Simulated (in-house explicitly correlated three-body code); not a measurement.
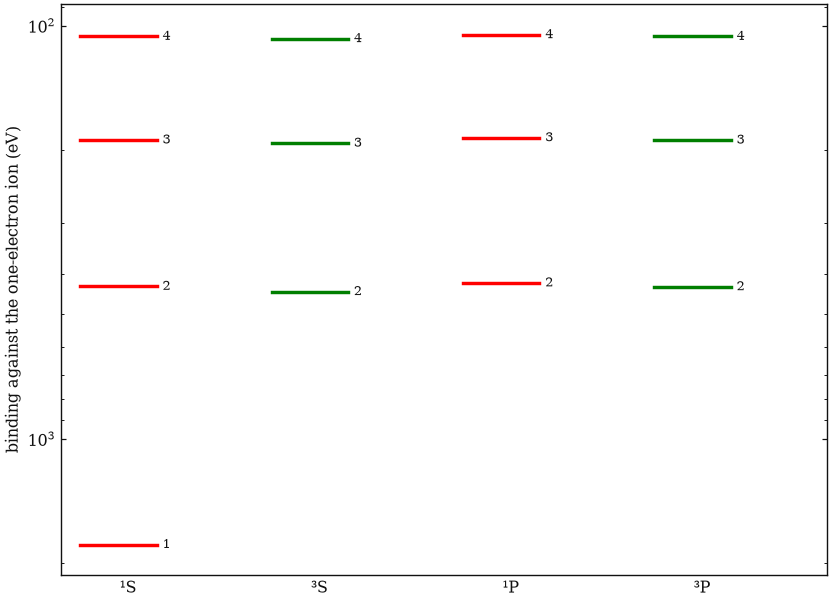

Two electrons around a point charge Z = 12.136. Computed variationally in 260 exponentially correlated functions with an in-house code, non-relativistic, converged to about 10⁻⁸ of the energy. The plot shows the bound S and P states that converged, by term and principal number n, on a logarithmic scale of binding.

Q: How do singlets and triplets lie?

A: The ground state is bound by 1802 eV. The n = 2 states drawn run, from the deepest, 2 ³S (440.2 eV), 2 ³P (428.5 eV), 2 ¹S (427.5 eV), 2 ¹P (419.4 eV). Exchange puts 2 ³S below 2 ¹S by 12.7 eV and 2 ³P below 2 ¹P by 9.09 eV. Quantum defects n − (Z − 1)/√(2 E(binding)): 2 ³S 0.042, 2 ³P 0.016, 2 ¹S 0.013, 2 ¹P −0.006.

The calculation behind this needed 24 s of wall time on one thread of Intel Xeon 6975P-C (Granite Rapids). The host was shared, so the time is rough.
